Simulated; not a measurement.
# H₄SSiTe with the probe Li+: a probe moved round a molecule

Aim: map the energy of H₄SSiTe (SMILES [SiH3][Te]S) with the probe Li+ over two coordinates, and find its wells, ridges and stiffness.

Computed with an electronic-structure code. Level: RKS B3LYP-D4/def2-SVP.

## 1. The system as given

SMILES `[SiH3][Te]S`, 7 atoms, charge 0, spin multiplicity 1.

Atoms are counted from 1 here; the program's logs count them from 0.

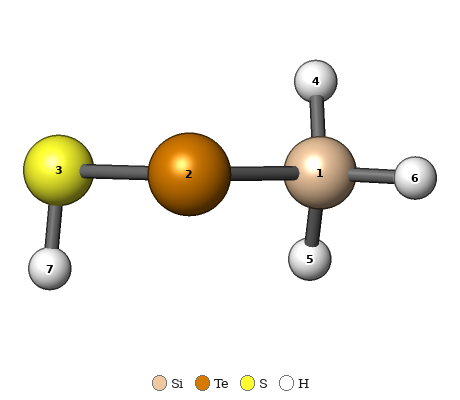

The starting geometry (silicon light orange, tellurium orange, sulfur yellow, hydrogen white); atoms are numbered from 1 in the order of the file.

Coordinates:

```mol
H4SSiTe
  3D, bonds by distance, orders not assigned

  7  6  0  0  0  0  0  0  0  0999 V2000
   -0.9960    0.5505   -0.2698 Si  0  0
    0.4981    0.0535    1.7060 Te  0  0
    1.7098   -1.7123    0.5043 S   0  0
   -1.8304   -0.6463   -0.6262 H   0  0
   -0.1712    0.9634   -1.4560 H   0  0
   -1.8903    1.6883    0.1487 H   0  0
    2.6801   -0.8971   -0.0070 H   0  0
  1  2  8  0
  1  4  8  0
  1  5  8  0
  1  6  8  0
  2  3  8  0
  3  7  8  0
M  END
```

This geometry comes from a loose relaxation at PBE in a small basis, which is not shown.

## 2. Geometry optimisation

The input, input.yaml:

```yaml
crystal:
  periodic: [false, false, false]
  atoms:
    - { symbol: Si, position_ang: [-0.995994, 0.550464, -0.269829] }
    - { symbol: Te, position_ang: [0.498103, 0.053549, 1.705987] }
    - { symbol: S, position_ang: [1.70977, -1.712278, 0.504297] }
    - { symbol: H, position_ang: [-1.830427, -0.646328, -0.626223] }
    - { symbol: H, position_ang: [-0.171222, 0.963435, -1.455968] }
    - { symbol: H, position_ang: [-1.890297, 1.688306, 0.148717] }
    - { symbol: H, position_ang: [2.680087, -0.897148, -0.006971] }
basis:
  gaussian: { orbitals: def2-SVP }
hamiltonian:
  xc: { name: B3LYP }
  dispersion: d4
output:
  forces: true
relax:
  f_tol: 0.003
  max_steps: 120
```

The run is started by

```
$ dft run input.yaml --threads 1 --pin off --max-ram 2560MiB --backend cpu --events-out ev --progress --plain --runs-dir out
```

Output (excerpt; [...] marks lines left out):

```text
Warning: RAYON_NUM_THREADS=1 ignored (pool sized by the plan → 1); use --threads N
[...]
Functional definition: B3LYP
[...]
945 factors; integrals over basis functions are off by at most 2.2e-4 eV
[...]
mean field -26069.46009294 eV, -958.0349879008 hartree, gradient 2.3e-5 eV, S^2 0.000000; 0 other end points of the search recorded, 0 dependent functions left out
[...]
reference -26069.46033264 eV, -958.0349967098 hartree; 29, 29 occupied and 53, 53 virtual orbitals, 945 factors
relax step   1: F+E_penalty+E_count = -26069.78308104 eV  Δ(F+E_penalty+E_count) = +0.000e0 eV  max|allowed force component| = 2.303e-1 eV/Å  Δτ_max = 0.0000 Å  (23 SCF iters, accepted)
[...]
relax step   3: F+E_penalty+E_count = -26069.79015024 eV  Δ(F+E_penalty+E_count) = -1.349e-3 eV  max|allowed force component| = 5.576e-2 eV/Å  Δτ_max = 0.0306 Å  (27 SCF iters, accepted)
[...]
relax step   5: F+E_penalty+E_count = -26069.79037698 eV  Δ(F+E_penalty+E_count) = +6.938e-5 eV  max|allowed force component| = 6.392e-2 eV/Å  Δτ_max = 0.0148 Å  (27 SCF iters, rejected (line search))
[...]
relax step   7: F+E_penalty+E_count = -26069.79065946 eV  Δ(F+E_penalty+E_count) = -1.063e-4 eV  max|allowed force component| = 1.371e-2 eV/Å  Δτ_max = 0.0154 Å  (22 SCF iters, accepted)
[...]
relax step   9: F+E_penalty+E_count = -26069.79072841 eV  Δ(F+E_penalty+E_count) = -2.945e-5 eV  max|allowed force component| = 5.385e-3 eV/Å  Δτ_max = 0.0071 Å  (22 SCF iters, accepted)
[...]
relax step  10: F+E_penalty+E_count = -26069.79070739 eV  Δ(F+E_penalty+E_count) = +2.102e-5 eV  max|allowed force component| = 8.830e-3 eV/Å  Δτ_max = 0.0057 Å  (22 SCF iters, rejected (line search))
[...]
relax step  11: F+E_penalty+E_count = -26069.79073581 eV  Δ(F+E_penalty+E_count) = -7.400e-6 eV  max|allowed force component| = 1.121e-3 eV/Å  Δτ_max = 0.0029 Å  (19 SCF iters, accepted)
945 factors; integrals over basis functions are off by at most 2.1e-4 eV
mean field -26069.46674397 eV, -958.0352323216 hartree, gradient 6.3e-5 eV, S^2 0.000000; 1 other end points of the search recorded, 0 dependent functions left out
[...]
reference -26069.46698336 eV, -958.0352411191 hartree; 29, 29 occupied and 53, 53 virtual orbitals, 945 factors
Total energy: -26069.79097520 eV, -958.0471475996 hartree
Atom 0 at    -0.990300     0.559394    -0.269027 Å, force     0.000722    -0.000366     0.000680 eV/Å
Atom 1 at     0.508042     0.083282     1.713534 Å, force    -0.000753    -0.000431    -0.000812 eV/Å
Atom 2 at     1.686564    -1.712701     0.509147 Å, force    -0.000003     0.000515     0.001121 eV/Å
Atom 3 at    -1.770196    -0.656932    -0.624441 Å, force    -0.000189     0.000342    -0.000018 eV/Å
Atom 4 at    -0.168022     0.989605    -1.433614 Å, force    -0.000408     0.000466    -0.000096 eV/Å
Atom 5 at    -1.912369     1.660901     0.136453 Å, force     0.000096    -0.000175    -0.000149 eV/Å
Atom 6 at     2.646300    -0.923548    -0.032041 Å, force     0.000535    -0.000351    -0.000727 eV/Å
Dipole moment:    -0.012053     0.243360    -0.096315 e Å
```

Run time: 43 s. Hardware: 1 thread of Arm Neoverse V1, shared host; peak memory 0.18 GiB.

Energy and force along the way:

| step | energy from step 1 (eV) | largest force component (eV/Å) |
| --- | --- | --- |
| 1 | 0.0000 | 0.2303 |
| 2 | -0.0057 | 0.0994 |
| 3 | -0.0071 | 0.0558 |
| 4 | -0.0074 | 0.0108 |
| 5 | -0.0073 | 0.0639 |
| 6 | -0.0075 | 0.0062 |
| 7 | -0.0076 | 0.0137 |
| 8 | -0.0076 | 0.0119 |
| 9 | -0.0076 | 0.0054 |
| 10 | -0.0076 | 0.0088 |
| 11 | -0.0077 | 0.0011 |

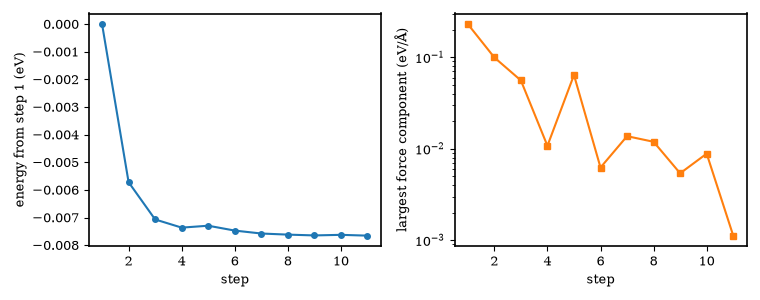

Energy and largest force along the relaxation.

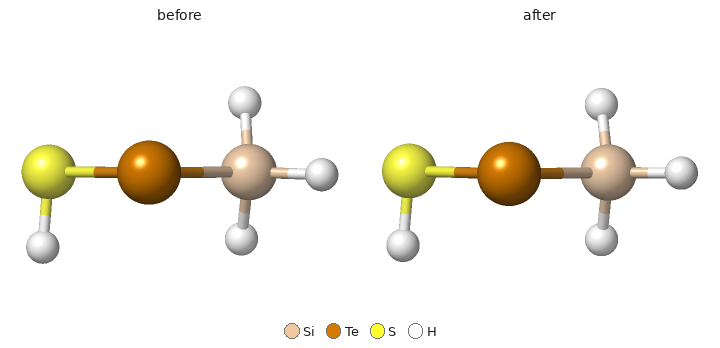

The geometry before (left) and after (right).

Bonds that changed most:

| bond | before (Å) | after (Å) | change (Å) |
| --- | --- | --- | --- |
| Si1–H4 | 1.502 | 1.488 | -0.014 |
| Si1–H6 | 1.507 | 1.493 | -0.014 |
| Si1–H5 | 1.503 | 1.489 | -0.013 |
| S3–H7 | 1.367 | 1.355 | -0.011 |
| Te2–S3 | 2.456 | 2.463 | +0.007 |
| Si1–Te2 | 2.526 | 2.530 | +0.004 |

## 3. Reference: Li+ by itself

The input, input.yaml:

```yaml
crystal:
  periodic: [false, false, false]
  atoms:
    - { symbol: Li, position_ang: [0.0, 0.0, 0.0] }
total_charge: 1
basis:
  gaussian: { orbitals: def2-SVP }
hamiltonian:
  xc: { name: B3LYP }
```

The run is started by

```
$ dft run input.yaml --threads 1 --pin off --max-ram 2560MiB --backend cpu --events-out ev --progress --plain --runs-dir out
```

Output:

```text
Warning: RAYON_NUM_THREADS=1 ignored (pool sized by the plan → 1); use --threads N
Engine: dft, aarch64-unknown-linux-gnu
Functional definition: B3LYP
  parameter a0 = 0.2
  parameter ax = 0.72
  parameter ac = 0.81
  exchange = (1 - a0 - ax)*slater_x + ax*b88_x + a0*exact_x
  correlation = (1 - ac)*vwn_rpa_c + ac*lyp_c
37 factors; integrals over basis functions are off by at most 3.2e-5 eV
mean field evaluation 1: about -198.1382 eV, gradient 1.2e-2 eV
mean field evaluation 2: about -198.1382 eV, gradient 1.2e-2 eV
mean field evaluation 4: about -198.1382 eV, gradient 1.4e-4 eV
mean field -198.13824186 eV, -7.2814460854 hartree, gradient 1.6e-6 eV, S^2 0.000000; 0 other end points of the search recorded, 0 dependent functions left out
reference -198.13832803 eV, -7.2814492521 hartree; 1, 1 occupied and 8, 8 virtual orbitals, 37 factors
Total energy: -198.13832803 eV, -7.2814492521 hartree
```

Run time: 0.14 s. Hardware: 1 thread of Arm Neoverse V1, shared host; peak memory 0.06 GiB.

## 4. The grid

The probe is moved over the plane through the molecule's long axis and the normal of its main plane (x and y are the axes of that plane, centred on the molecule).

- x of the probe's Li atom: 13 values from −5.70 to 5.70 Å
- z of the probe's Li atom: 11 values from −4.75 to 4.75 Å

Nothing else is relaxed (molecule and probe rigid). Energies count from molecule and probe far apart, each relaxed in its own basis (no counterpoise correction). Points are written as (first, second).

The probe Li+ moves over a plane: the plane through the molecule's long axis and the normal of its main plane. The molecule is turned into the frame of its main axes, as the inputs below show.

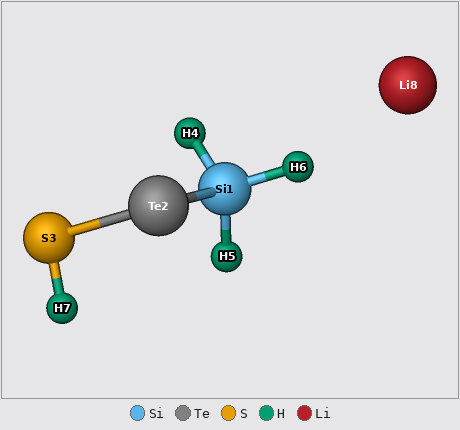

The geometry at (5.70 Å, −0.95 Å).

Below, 2 of the grid's runs; all are launched alike.

## 5. Point (−3.80 Å, −0.95 Å)

The input, input.yaml:

```yaml
crystal:
  periodic: [false, false, false]
  atoms:
    - { symbol: Si, position_ang: [1.820648, -0.55516, 0.0] }
    - { symbol: Te, position_ang: [-0.045231, 1.153862, 1.0e-06] }
    - { symbol: S, position_ang: [-1.775417, -0.598702, -1.0e-06] }
    - { symbol: H, position_ang: [1.720091, -1.422147, -1.205084] }
    - { symbol: H, position_ang: [1.742498, -1.390408, 1.230341] }
    - { symbol: H, position_ang: [3.106059, 0.203341, -0.018322] }
    - { symbol: H, position_ang: [-1.872749, -0.7112, 1.347074] }
    - { symbol: Li, position_ang: [-3.8, 0.0, -0.95] }
total_charge: 1
basis:
  gaussian: { orbitals: def2-SVP }
hamiltonian:
  xc: { name: B3LYP }
  dispersion: d4
output:
  forces: true
```

The run is started by

```
$ dft run input.yaml --threads 1 --pin off --max-ram 2560MiB --backend cpu --events-out ev --progress --plain --runs-dir out
```

Output (excerpt; [...] marks lines left out):

```text
Warning: RAYON_NUM_THREADS=1 ignored (pool sized by the plan → 1); use --threads N
[...]
Functional definition: B3LYP
[...]
996 factors; integrals over basis functions are off by at most 1.2e-3 eV
[...]
mean field -26268.91415724 eV, -965.3647895691 hartree, gradient 4.3e-5 eV, S^2 0.000000; 0 other end points of the search recorded, 0 dependent functions left out
[...]
reference -26268.91450259 eV, -965.3648022605 hartree; 30, 30 occupied and 61, 61 virtual orbitals, 996 factors
Total energy: -26269.26859302 eV, -965.3778148436 hartree
Atom 0 at     1.820648    -0.555160     0.000000 Å, force     0.594511    -0.532178    -0.029237 eV/Å
Atom 1 at    -0.045231     1.153862     0.000001 Å, force     0.147594     0.590470    -0.108017 eV/Å
Atom 2 at    -1.775417    -0.598702    -0.000001 Å, force     0.100651    -0.405913     0.185510 eV/Å
Atom 3 at     1.720091    -1.422147    -1.205084 Å, force    -0.123174     0.093648    -0.004589 eV/Å
Atom 4 at     1.742498    -1.390408     1.230341 Å, force    -0.134510     0.103618    -0.002793 eV/Å
Atom 5 at     3.106059     0.203341    -0.018322 Å, force    -0.202854     0.138704     0.002188 eV/Å
Atom 6 at    -1.872749    -0.711200     1.347074 Å, force    -0.263422    -0.085590    -0.018323 eV/Å
Atom 7 at    -3.800000     0.000000    -0.950000 Å, force    -0.118796     0.097239    -0.024740 eV/Å
Dipole moment:    -2.426852    -0.353162    -0.513273 e Å
```

It took 5.3 s on 1 thread of Arm Neoverse V1, shared host; peak memory 0.19 GiB.

That is −30.9 kcal/mol from the zero.

## 6. The run at (5.70 Å, −0.95 Å)

Edit input.yaml of step 5 so:

```diff
@@ -10,3 +10,3 @@
     - { symbol: H, position_ang: [-1.872749, -0.7112, 1.347074] }
-    - { symbol: Li, position_ang: [-3.8, 0.0, -0.95] }
+    - { symbol: Li, position_ang: [5.7, 0.0, -0.95] }
 total_charge: 1
```

The run is started by

```
$ dft run input.yaml --threads 1 --pin off --max-ram 2560MiB --backend cpu --events-out ev --progress --plain --runs-dir out
```

Output (excerpt; [...] marks lines left out):

```text
Warning: RAYON_NUM_THREADS=1 ignored (pool sized by the plan → 1); use --threads N
[...]
Functional definition: B3LYP
[...]
996 factors; integrals over basis functions are off by at most 1.2e-3 eV
[...]
mean field -26267.83956091 eV, -965.3252988821 hartree, gradient 1.5e-5 eV, S^2 0.000000; 0 other end points of the search recorded, 0 dependent functions left out
[...]
reference -26267.83987034 eV, -965.3253102536 hartree; 30, 30 occupied and 61, 61 virtual orbitals, 996 factors
Total energy: -26268.25155259 eV, -965.3404392974 hartree
Atom 0 at     1.820648    -0.555160     0.000000 Å, force    -1.019968    -0.211727     0.101173 eV/Å
Atom 1 at    -0.045231     1.153862     0.000001 Å, force    -0.017516     0.021041     0.005960 eV/Å
Atom 2 at    -1.775417    -0.598702    -0.000001 Å, force     0.187138     0.036911    -0.041687 eV/Å
Atom 3 at     1.720091    -1.422147    -1.205084 Å, force     0.229152     0.000096    -0.033614 eV/Å
Atom 4 at     1.742498    -1.390408     1.230341 Å, force     0.234453     0.010180    -0.035358 eV/Å
Atom 5 at     3.106059     0.203341    -0.018322 Å, force     0.723009     0.116866    -0.126857 eV/Å
Atom 6 at    -1.872749    -0.711200     1.347074 Å, force     0.000834     0.020098     0.022084 eV/Å
Atom 7 at     5.700000     0.000000    -0.950000 Å, force    -0.337102     0.006536     0.108299 eV/Å
Dipole moment:     4.984107    -0.427349    -0.644682 e Å
```

It took 5.2 s on 1 thread of Arm Neoverse V1, shared host; peak memory 0.19 GiB.

That is −7.4 kcal/mol from the zero.

## 7. All points together

118 points were computed, and 25 have no value (skipped by design, atoms too close, or no result). Energies in kcal/mol, from molecule and probe far apart, each relaxed in its own basis (no counterpoise correction):

```
z of the probe's Li atom (Å) ↓, x of the probe's Li atom (Å) →  −5.70  −4.75  −3.80  −2.85  −1.90  −0.95   0.00   0.95   1.90   2.85   3.80   4.75  5.70
                                                          4.75   −0.1   −0.2   −0.5   −1.0   −1.8   −3.0   −4.0   −4.2   −3.4   −2.2   −1.1   −0.3   0.1
                                                          3.80   −0.9   −1.7   −3.1   −4.6   −6.6   −9.5  −12.0  −12.1   −9.8   −6.6   −3.7   −1.7  −0.5
                                                          2.85   −2.6   −5.5   −9.3   −8.2   −7.9  −14.1  −19.1  −19.0  −15.1  −13.2   −8.9   −4.7  −1.8
                                                          1.90   −5.7  −12.0  −15.9   −0.4      –    5.3   −8.4   −7.7    3.0   −9.4  −12.1  −10.0  −4.3
                                                          0.95   −9.2  −19.4  −23.9      –      –      –      –      –      –      –      –  −12.4  −7.2
                                                          0.00  −11.3  −23.8  −26.1      –      –      –      –      –      –      –      –  −12.5  −8.7
                                                         −0.95  −10.9  −22.6  −30.9      –      –      –      –      –      –      –      –  −12.6  −7.4
                                                         −1.90   −8.4  −16.4  −25.0  −27.3  −19.8  −18.6  −12.5   −9.7    1.2   −9.8  −12.6  −10.5  −4.7
                                                         −2.85   −5.7  −10.0  −15.6  −20.6  −21.6  −23.2  −24.6  −22.0  −16.7  −14.1   −9.6   −5.4  −2.3
                                                         −3.80   −3.9   −5.8   −8.3  −10.9  −13.5  −16.0  −17.0  −15.3  −11.8   −7.9   −4.7   −2.4  −1.1
                                                         −4.75   −2.7   −3.6   −4.7   −5.8   −6.9   −7.8   −8.0   −7.2   −5.5   −3.7   −2.2   −1.2  −0.5
```

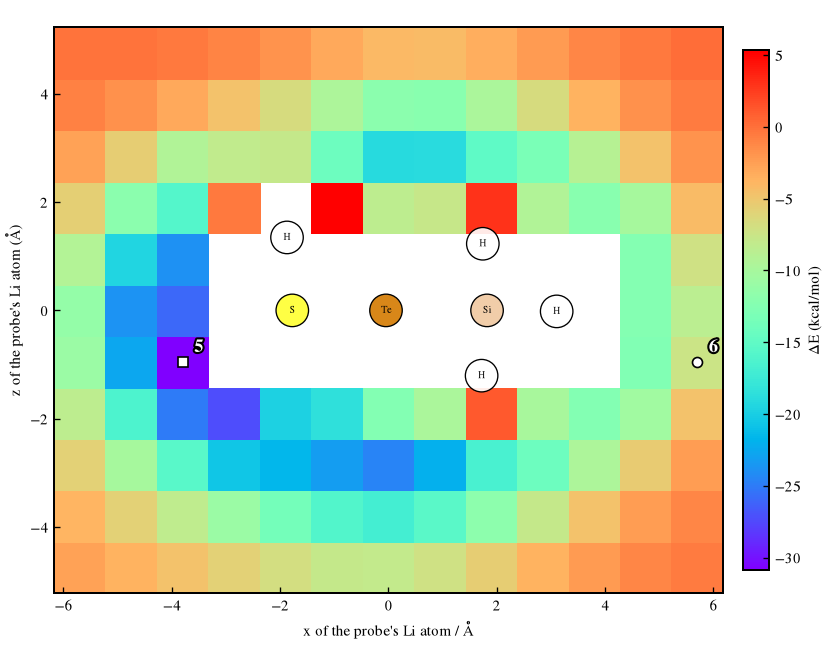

The map; numbers mark the steps of this session that print a point's run. In the figure: one coloured cell a grid point, labelled circles for the molecule's atoms, projected on the plane, blanks where no value was computed.

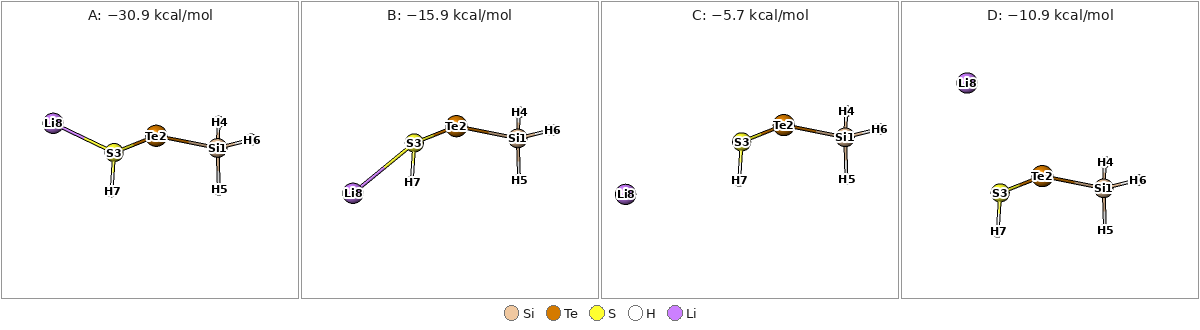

Structures on the grid, at one scale: A at (−3.80 Å, −0.95 Å); B at (−3.80 Å, 1.90 Å); C at (−5.70 Å, 1.90 Å); D at (−2.85 Å, −3.80 Å).

On the same grid, largest force on an atom (eV/Å):

```csv
"z of the probe's Li atom (Å) ↓, x of the probe's Li atom (Å) →",−5.70,−4.75,−3.80,−2.85,−1.90,−0.95,0.00,0.95,1.90,2.85,3.80,4.75,5.70
4.75,0.23,0.27,0.30,0.33,0.35,0.37,0.38,0.40,0.45,0.47,0.45,0.41,0.36
3.80,0.28,0.34,0.41,0.47,0.53,0.56,0.57,0.62,0.71,0.71,0.64,0.55,0.46
2.85,0.34,0.44,0.56,0.69,0.81,0.86,0.97,1.17,1.32,1.55,0.99,0.77,0.60
1.90,0.43,0.70,0.74,3.39,–,4.34,2.95,3.38,4.86,3.04,1.70,1.18,0.81
0.95,0.56,0.89,0.83,–,–,–,–,–,–,–,–,1.67,1.04
0.00,0.57,0.73,1.44,–,–,–,–,–,–,–,–,1.82,1.15
−0.95,0.45,0.67,0.80,–,–,–,–,–,–,–,–,1.68,1.05
−1.90,0.39,0.56,0.67,0.85,2.40,1.93,3.09,3.39,4.87,3.05,1.72,1.21,0.82
−2.85,0.33,0.41,0.52,0.63,0.75,0.83,0.97,1.17,1.32,1.52,0.99,0.79,0.61
−3.80,0.27,0.32,0.38,0.45,0.51,0.55,0.56,0.62,0.69,0.70,0.63,0.55,0.47
−4.75,0.22,0.25,0.28,0.32,0.35,0.37,0.38,0.40,0.44,0.46,0.45,0.41,0.36
```

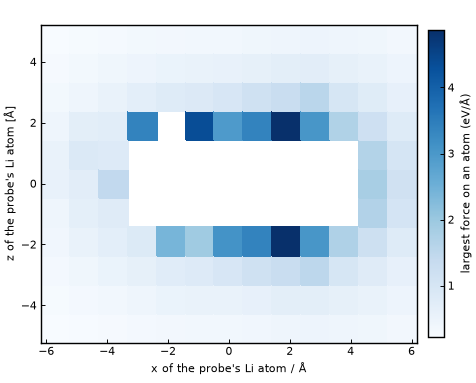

The largest force on an atom over the grid. The picture shows one coloured cell a grid point, blanks where no value was computed.

On the same grid, charge on the probe (e):

| z of the probe's Li atom (Å) ↓, x of the probe's Li atom (Å) → | −5.70 | −4.75 | −3.80 | −2.85 | −1.90 | −0.95 | 0.00 | 0.95 | 1.90 | 2.85 | 3.80 | 4.75 | 5.70 |
| --- | --- | --- | --- | --- | --- | --- | --- | --- | --- | --- | --- | --- | --- |
| 4.75 | 1.00 | 0.99 | 0.99 | 0.99 | 0.98 | 0.97 | 0.96 | 0.96 | 0.97 | 0.98 | 0.99 | 1.00 | 1.00 |
| 3.80 | 0.99 | 0.98 | 0.96 | 0.94 | 0.92 | 0.89 | 0.87 | 0.88 | 0.91 | 0.95 | 0.97 | 0.99 | 0.99 |
| 2.85 | 0.98 | 0.94 | 0.89 | 0.85 | 0.81 | 0.74 | 0.71 | 0.74 | 0.81 | 0.87 | 0.92 | 0.96 | 0.98 |
| 1.90 | 0.95 | 0.88 | 0.81 | 0.76 | – | 0.64 | 0.61 | 0.66 | 0.73 | 0.79 | 0.85 | 0.91 | 0.96 |
| 0.95 | 0.93 | 0.83 | 0.77 | – | – | – | – | – | – | – | – | 0.88 | 0.93 |
| 0.00 | 0.91 | 0.82 | 0.79 | – | – | – | – | – | – | – | – | 0.89 | 0.92 |
| −0.95 | 0.93 | 0.84 | 0.81 | – | – | – | – | – | – | – | – | 0.88 | 0.93 |
| −1.90 | 0.95 | 0.89 | 0.84 | 0.81 | 0.77 | 0.75 | 0.71 | 0.73 | 0.75 | 0.80 | 0.85 | 0.91 | 0.96 |
| −2.85 | 0.98 | 0.95 | 0.91 | 0.88 | 0.83 | 0.80 | 0.77 | 0.77 | 0.82 | 0.88 | 0.92 | 0.96 | 0.98 |
| −3.80 | 0.99 | 0.98 | 0.97 | 0.95 | 0.93 | 0.89 | 0.88 | 0.88 | 0.92 | 0.95 | 0.97 | 0.99 | 0.99 |
| −4.75 | 1.00 | 0.99 | 0.99 | 0.99 | 0.97 | 0.96 | 0.95 | 0.96 | 0.97 | 0.99 | 0.99 | 1.00 | 1.00 |

## 8. Results

| quantity | value |
| --- | --- |
| lowest point | (−3.80 Å, −0.95 Å) [nearest 1 S at 2.32 Å], −30.9 kcal/mol |
| highest computed point (blank points may lie higher) | (−0.95 Å, 1.90 Å), 36.2 kcal/mol above the lowest |
| largest force on an atom (eV/Å) | 0.22 at (−5.70 Å, −4.75 Å) to 4.87 at (1.90 Å, −1.90 Å); 0.80 at the lowest point |
| charge on the probe (e) | 0.61 at (0.00 Å, 1.90 Å) to 1.00 at (−5.70 Å, 4.75 Å); 0.81 at the lowest point |
| time for the whole task | 11 min on 1 thread, shared host |

What this shows: The lowest computed point is at (−3.80 Å, −0.95 Å) [nearest 1 S at 2.32 Å], −30.9 kcal/mol from molecule and probe far apart, each relaxed in its own basis (no counterpoise correction). The grid is coarse, so the true minimum lies between grid points and may sit elsewhere than the lowest one. The highest computed point, (−0.95 Å, 1.90 Å) [nearest 1 H at 1.29 Å], lies 36.2 kcal/mol above the lowest. Between some neighbouring points the energy changes steeply; a change of electronic state there was not ruled out. Without a counterpoise correction the wells come out somewhat too deep.
